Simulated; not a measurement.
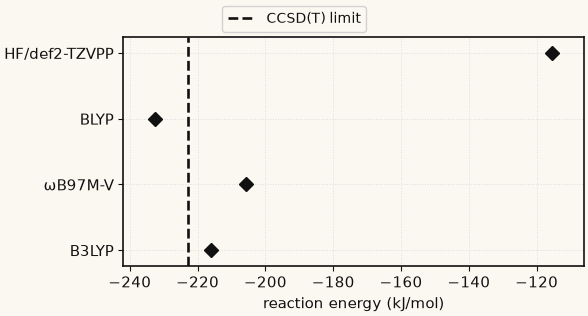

Electronic reaction energy of CH₇AlOSi ([CH3][AlH][O][SiH3]) + F ([F]) [doublet] → CH₆AlOSi ([CH3][Al][O][SiH3]) [doublet] + HF (F) (SMILES in brackets) at several levels (functionals in def2-TZVPP unless a basis is named), isolated molecules at PBE0-D4 triple-zeta geometries, minima by their frequencies, no zero-point or thermal terms. The line is frozen-core CCSD(T) at the basis limit (MP2 extrapolated from triple and quadruple zeta, plus CCSD(T) less MP2 in a smaller set). No dispersion term is added to BLYP and B3LYP. The limit lies 12.1 kJ/mol from CCSD(T)/def2-TZVPP, so the line itself is uncertain by a part of that.

What range do the values span, the line included?

From −232.5 kJ/mol (BLYP) to −115.4 kJ/mol (HF/def2-TZVPP).

What do zero-point energy and temperature add?

Zero-point change 5.5 kJ/mol; at 298.15 K and 1 bar the CCSD(T) limit plus thermal terms gives an enthalpy of reaction of −215.8 and a free energy of −217.5 kJ/mol (harmonic PBE0-D4 modes, ideal gas).

Known limits of this run: one conformer of each flexible molecule.
